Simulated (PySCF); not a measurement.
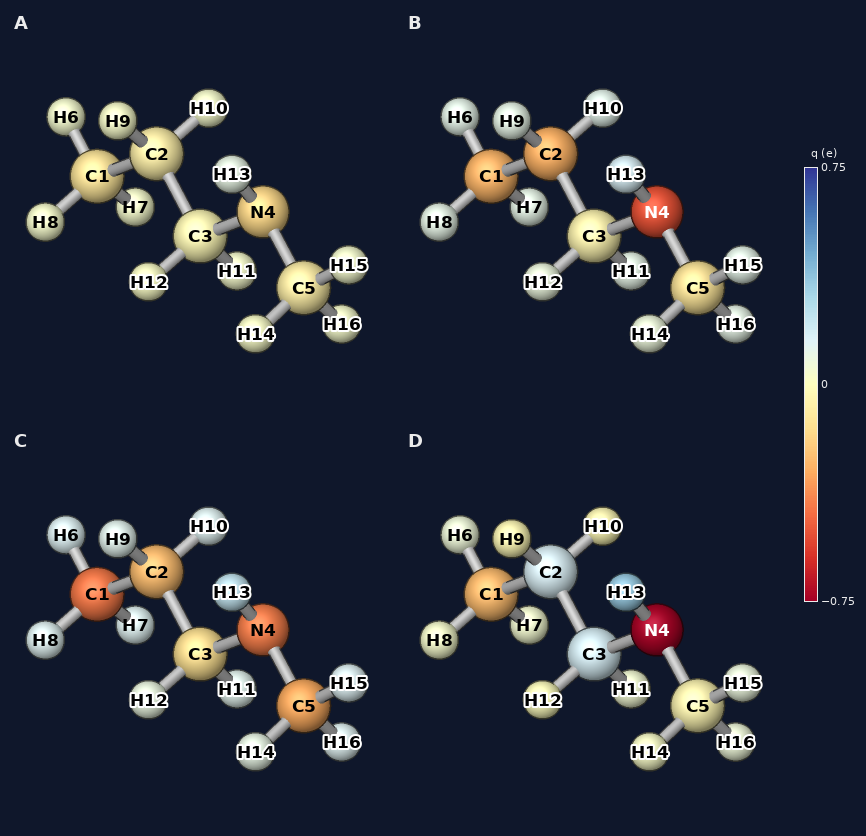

Atomic charges of one calculation by 4 schemes, on one colour scale. Computed geometry: GFN2-xTB optimisation. No frequency run is at hand to confirm it as a minimum. Level of theory: PBE0/pcSseg-1 (PySCF 2.14.0).

### The schemes are ESP-fitted, Hirshfeld, IAO, Mulliken. Which panel shows which?

A Hirshfeld, B Mulliken, C IAO, D ESP-fitted.

List the charges (e), one line for each set of equivalent atoms.

| atom | Hirshfeld | Mulliken | IAO | ESP-fitted |
| --- | --- | --- | --- | --- |
| C1 | −0.12 | −0.27 | −0.42 | −0.26 |
| C2 | −0.07 | −0.29 | −0.25 | 0.16 |
| C3 | −0.03 | −0.04 | −0.14 | 0.17 |
| N4 | −0.17 | −0.52 | −0.41 | −0.74 |
| C5 | −0.08 | −0.11 | −0.30 | −0.04 |
| H6 | 0.04 | 0.12 | 0.14 | 0.07 |
| H7 | 0.04 | 0.11 | 0.14 | 0.05 |
| H8 | 0.04 | 0.11 | 0.14 | 0.04 |
| H9 | 0.03 | 0.11 | 0.12 | −0.02 |
| H10 | 0.04 | 0.12 | 0.14 | −0.03 |
| H11 | 0.04 | 0.11 | 0.13 | 0.05 |
| H12 | 0.02 | 0.09 | 0.09 | 0.00 |
| H13 | 0.10 | 0.17 | 0.23 | 0.35 |
| H14 | 0.02 | 0.08 | 0.10 | 0.03 |
| H15 | 0.04 | 0.11 | 0.15 | 0.08 |
| H16 | 0.04 | 0.11 | 0.14 | 0.07 |

Cost: the PBE0/pcSseg-1 NMR shielding run behind this (16 atoms in its input) needed 14 s of wall time on one thread of Intel Xeon at 2.3 GHz, with a peak memory of 0.76 GiB. The host was shared with other jobs.
